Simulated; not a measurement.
## Run report: CH$_{5}$BSSn, molecular dynamics (part 2 of 2)

Continued. System: CH$_{5}$BSSn. Method: RKS BLYP-d3bj/def2-SVP. The geometry comes from this level: PBE0-D4/def2-TZVP.

Geometry of the input (Å):
```
S  -0.9646  0.3854  1.5566
Sn -1.3859  -0.5269  -0.9969
B  0.4633  0.6315  0.3625
C  0.9003  -0.5692  -0.3944
H  -0.7269  -0.8932  1.9012
H  -1.4084  1.1909  -1.4238
H  0.7034  1.7751  0.1374
H  0.8867  -1.5656  0.0437
H  1.6207  -0.4742  -1.2034
```

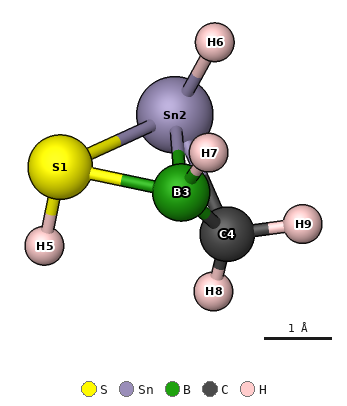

*The geometry at step 14 of the log (ball-and-stick view, seen at a tilt; atoms are numbered from 1 in the order of the input).*

### Trajectory as extended XYZ, continued
```
9
Properties=species:S:1:pos:R:3:forces:R:3 step=7 time_fs=3.5 energy=-18454.84471 temperature=357.5
S    -0.9671    0.3834    1.5450   -0.5233   1.1862   0.6527
Sn   -1.3853   -0.5278   -0.9971   -0.8803  -0.8380  -0.4210
B     0.4913    0.6310    0.3749   -0.2766   1.0923   0.8768
C     0.8552   -0.5610   -0.3817    1.6293  -2.7494  -1.1037
H    -0.6735   -0.8583    1.8848    0.1429  -1.1496   0.3817
H    -1.3025    1.1638   -1.3926   -0.0656   0.7234  -0.2388
H     0.7282    1.8033    0.2109    0.1254  -0.0896  -0.1841
H     0.9613   -1.6813   -0.0391   -0.3079   1.9436  -0.2486
H     1.4788   -0.3988   -1.2905    0.1561  -0.1190   0.2851
9
Properties=species:S:1:pos:R:3:forces:R:3 step=8 time_fs=4.0 energy=-18454.83562 temperature=329.0
S    -0.9675    0.3833    1.5435   -0.4616   0.8791   0.7807
Sn   -1.3853   -0.5284   -0.9976   -0.8885  -0.7791  -0.4237
B     0.4941    0.6317    0.3781   -0.2969   1.1368   0.8655
C     0.8493   -0.5616   -0.3810    1.8431  -2.6914  -1.4256
H    -0.6656   -0.8676    1.8870    0.0635  -0.8384   0.2983
H    -1.2887    1.1673   -1.3898   -0.0724   0.6793  -0.2305
H     0.7326    1.8070    0.2166    0.1188  -0.1550  -0.1811
H     0.9699   -1.6834   -0.0505   -0.3388   1.9431  -0.2057
H     1.4657   -0.3882   -1.3048    0.0327  -0.1744   0.5221
9
Properties=species:S:1:pos:R:3:forces:R:3 step=9 time_fs=4.5 energy=-18454.83640 temperature=332.6
S    -0.9679    0.3830    1.5424   -0.3901   0.5463   0.9131
Sn   -1.3853   -0.5291   -0.9981   -0.8944  -0.7059  -0.4315
B     0.4963    0.6328    0.3814   -0.3028   1.1233   0.8314
C     0.8434   -0.5628   -0.3809    1.9886  -2.5037  -1.6798
H    -0.6576   -0.8789    1.8907   -0.0242  -0.4962   0.2037
H    -1.2749    1.1720   -1.3879   -0.0803   0.6186  -0.2171
H     0.7383    1.8093    0.2216    0.1108  -0.1939  -0.1762
H     0.9779   -1.6801   -0.0622   -0.3579   1.8316  -0.1368
H     1.4534   -0.3778   -1.3162   -0.0497  -0.2202   0.6932
9
Properties=species:S:1:pos:R:3:forces:R:3 step=10 time_fs=5.0 energy=-18454.84464 temperature=350.7
S    -0.9684    0.3827    1.5414   -0.3125   0.2148   1.0404
Sn   -1.3854   -0.5298   -0.9988   -0.8963  -0.6177  -0.4421
B     0.4985    0.6340    0.3847   -0.3025   1.0664   0.7777
C     0.8379   -0.5648   -0.3812    2.0499  -2.1785  -1.8632
H    -0.6510   -0.8917    1.8946   -0.1123  -0.1513   0.1066
H    -1.2603    1.1779   -1.3864   -0.0899   0.5428  -0.2001
H     0.7444    1.8112    0.2260    0.1028  -0.2223  -0.1693
H     0.9852   -1.6718   -0.0748   -0.3597   1.5921  -0.0331
H     1.4400   -0.3694   -1.3247   -0.0795  -0.2463   0.7829
9
Properties=species:S:1:pos:R:3:forces:R:3 step=11 time_fs=5.5 energy=-18454.85386 temperature=363.3
S    -0.9693    0.3824    1.5406   -0.2280  -0.1047   1.1558
Sn   -1.3856   -0.5306   -0.9994   -0.8926  -0.5192  -0.4546
B     0.5009    0.6352    0.3879   -0.3048   0.9596   0.7076
C     0.8330   -0.5677   -0.3819    2.0474  -1.6998  -2.0199
H    -0.6469   -0.9060    1.8981   -0.1960   0.1860   0.0113
H    -1.2443    1.1847   -1.3851   -0.1018   0.4567  -0.1815
H     0.7503    1.8119    0.2288    0.0981  -0.2289  -0.1595
H     0.9919   -1.6591   -0.0880   -0.3366   1.2098   0.1059
H     1.4265   -0.3629   -1.3322   -0.0858  -0.2596   0.8348
9
Properties=species:S:1:pos:R:3:forces:R:3 step=12 time_fs=6.0 energy=-18454.85526 temperature=372.2
S    -0.9704    0.3820    1.5398   -0.1487  -0.3848   1.2545
Sn   -1.3857   -0.5315   -1.0001   -0.8847  -0.4221  -0.4665
B     0.5035    0.6369    0.3911   -0.3026   0.8247   0.6166
C     0.8287   -0.5708   -0.3830    1.9938  -1.0506  -2.1725
H    -0.6444   -0.9206    1.9005   -0.2676   0.4874  -0.0730
H    -1.2292    1.1915   -1.3838   -0.1139   0.3717  -0.1636
H     0.7567    1.8128    0.2303    0.0906  -0.2354  -0.1443
H     0.9979   -1.6427   -0.1015   -0.2813   0.6788   0.2771
H     1.4138   -0.3566   -1.3390   -0.0857  -0.2697   0.8717
9
Properties=species:S:1:pos:R:3:forces:R:3 step=13 time_fs=6.5 energy=-18454.84379 temperature=380.6
S    -0.9717    0.3817    1.5393   -0.0746  -0.6231   1.3330
Sn   -1.3859   -0.5323   -1.0008   -0.8742  -0.3098  -0.4824
B     0.5057    0.6394    0.3943   -0.2892   0.6644   0.5052
C     0.8246   -0.5743   -0.3847    1.8706  -0.2544  -2.2831
H    -0.6427   -0.9346    1.9017   -0.3279   0.7499  -0.1448
H    -1.2155    1.2003   -1.3840   -0.1261   0.2678  -0.1402
H     0.7640    1.8146    0.2309    0.0769  -0.2523  -0.1247
H     1.0038   -1.6247   -0.1152   -0.1945   0.0293   0.4724
H     1.4007   -0.3504   -1.3442   -0.0610  -0.2718   0.8646
9
Properties=species:S:1:pos:R:3:forces:R:3 step=14 time_fs=7.0 energy=-18454.81818 temperature=328.9
S    -0.9730    0.3814    1.5389   -0.0109  -0.8093   1.3915
Sn   -1.3861   -0.5330   -1.0015   -0.8611  -0.1838  -0.5021
B     0.5076    0.6424    0.3971   -0.2706   0.4921   0.3882
C     0.8209   -0.5779   -0.3871    1.6878   0.5799  -2.3260
H    -0.6411   -0.9467    1.9023   -0.3746   0.9618  -0.2022
H    -1.2018    1.2113   -1.3845   -0.1399   0.1480  -0.1127
H     0.7721    1.8169    0.2313    0.0601  -0.2719  -0.1040
H     1.0093   -1.6078   -0.1271   -0.0849  -0.6529   0.6668
H     1.3876   -0.3449   -1.3469   -0.0057  -0.2639   0.8005
9
Properties=species:S:1:pos:R:3:forces:R:3 step=15 time_fs=7.5 energy=-18454.78603 temperature=328.2
S    -0.9738    0.3812    1.5385    0.0318  -0.9272   1.4302
Sn   -1.3862   -0.5338   -1.0024   -0.8471  -0.0644  -0.5184
B     0.5095    0.6458    0.3997   -0.2570   0.3072   0.2690
C     0.8173   -0.5817   -0.3902    1.4484   1.3442  -2.2472
H    -0.6409   -0.9559    1.9014   -0.4017   1.1038  -0.2394
H    -1.1884    1.2223   -1.3844   -0.1534   0.0349  -0.0880
H     0.7789    1.8198    0.2318    0.0478  -0.2930  -0.0861
H     1.0145   -1.5944   -0.1361    0.0311  -1.2615   0.8333
H     1.3736   -0.3398   -1.3462    0.1002  -0.2440   0.6467
9
Properties=species:S:1:pos:R:3:forces:R:3 step=16 time_fs=8.0 energy=-18454.75379 temperature=294.1
S    -0.9744    0.3808    1.5381    0.0555  -0.9880   1.4532
Sn   -1.3863   -0.5347   -1.0033   -0.8337   0.0475  -0.5319
B     0.5112    0.6489    0.4021   -0.2555   0.0944   0.1606
C     0.8140   -0.5857   -0.3940    1.1661   1.9670  -2.0409
H    -0.6416   -0.9620    1.8991   -0.4136   1.1841  -0.2593
H    -1.1759    1.2333   -1.3852   -0.1655  -0.0738  -0.0640
H     0.7837    1.8213    0.2336    0.0481  -0.2796  -0.0786
H     1.0204   -1.5845   -0.1423    0.1382  -1.7456   0.9623
H     1.3580   -0.3351   -1.3426    0.2603  -0.2060   0.3986
9
Properties=species:S:1:pos:R:3:forces:R:3 step=17 time_fs=8.5 energy=-18454.72560 temperature=260.7
S    -0.9747    0.3802    1.5376    0.0682  -1.0148   1.4670
Sn   -1.3864   -0.5356   -1.0044   -0.8204   0.1505  -0.5425
B     0.5130    0.6515    0.4044   -0.2720  -0.1224   0.0738
C     0.8108   -0.5892   -0.3981    0.9016   2.3615  -1.7569
H    -0.6432   -0.9661    1.8967   -0.4158   1.2261  -0.2699
H    -1.1638    1.2442   -1.3854   -0.1773  -0.1741  -0.0425
H     0.7874    1.8211    0.2367    0.0602  -0.2305  -0.0797
H     1.0270   -1.5783   -0.1453    0.2174  -2.0383   1.0383
H     1.3432   -0.3308   -1.3379    0.4383  -0.1579   0.1123
9
Properties=species:S:1:pos:R:3:forces:R:3 step=18 time_fs=9.0 energy=-18454.70921 temperature=252.3
S    -0.9749    0.3796    1.5372    0.0685  -1.0057   1.4725
Sn   -1.3866   -0.5364   -1.0053   -0.8059   0.2435  -0.5491
B     0.5152    0.6540    0.4070   -0.2951  -0.3107  -0.0086
C     0.8078   -0.5922   -0.4026    0.6776   2.4632  -1.3659
H    -0.6468   -0.9683    1.8945   -0.4049   1.2326  -0.2728
H    -1.1522    1.2544   -1.3842   -0.1891  -0.2613  -0.0258
H     0.7907    1.8218    0.2399    0.0703  -0.1987  -0.0777
H     1.0336   -1.5773   -0.1446    0.2465  -2.0551   1.0358
H     1.3296   -0.3258   -1.3321    0.6321  -0.1076  -0.2084
9
Properties=species:S:1:pos:R:3:forces:R:3 step=19 time_fs=9.5 energy=-18454.70770 temperature=227.8
S    -0.9752    0.3789    1.5368    0.0548  -0.9487   1.4663
Sn   -1.3869   -0.5372   -1.0061   -0.7911   0.3178  -0.5507
B     0.5172    0.6570    0.4098   -0.3142  -0.4652  -0.0888
C     0.8051   -0.5946   -0.4069    0.5285   2.2544  -0.9004
H    -0.6522   -0.9678    1.8918   -0.3801   1.1935  -0.2654
H    -1.1419    1.2625   -1.3830   -0.1992  -0.3283  -0.0138
H     0.7941    1.8243    0.2431    0.0726  -0.1985  -0.0719
H     1.0404   -1.5826   -0.1409    0.2089  -1.7598   0.9412
H     1.3172   -0.3200   -1.3267    0.8198  -0.0652  -0.5167
9
Properties=species:S:1:pos:R:3:forces:R:3 step=20 time_fs=10.0 energy=-18454.71219 temperature=253.1
S    -0.9757    0.3784    1.5366    0.0343  -0.8583   1.4467
Sn   -1.3871   -0.5378   -1.0069   -0.7771   0.3790  -0.5495
B     0.5191    0.6603    0.4124   -0.3356  -0.6085  -0.1611
C     0.8026   -0.5968   -0.4110    0.4425   1.8347  -0.3882
H    -0.6587   -0.9655    1.8882   -0.3462   1.1196  -0.2481
H    -1.1323    1.2692   -1.3825   -0.2074  -0.3825  -0.0038
H     0.7963    1.8281    0.2476    0.0755  -0.2081  -0.0693
H     1.0481   -1.5929   -0.1341    0.1177  -1.2466   0.7766
H     1.3056   -0.3143   -1.3224    0.9963  -0.0293  -0.8031
```

### Results in brief

| quantity | value |
| --- | --- |
| outcome | finished |
| mean temperature over the second half | 310 K |
| trajectory | 20 steps, 10 fs |
| ensemble | nvt_langevin |
| temperature in the input | 700 K |
| time step | 0.5 fs |
| potential energy (last step) | −18454.7125 eV |
| mean-field energy (last step) | −18454.1285 eV |
| dispersion energy (last step) | −0.5840 eV |
| SCF solution under orbital rotations (last step) | stable |
| largest force (length of the vector) (last step) | 1.927 eV/Å |
| dipole moment (last step) | 1.80 D |
| wall time | 21 s (CPU time 78 s) |
| peak memory | 0.14 GiB |

So short a trajectory is not equilibrated. The logged temperature at the start can lie below the typed one, since it is counted over all degrees of freedom. The mean temperature stays far from the 700 K of the thermostat over the second half: the run isn't equilibrated.

Hardware: 4 threads of Arm Neoverse V1. The host was shared, and the program was a development build.
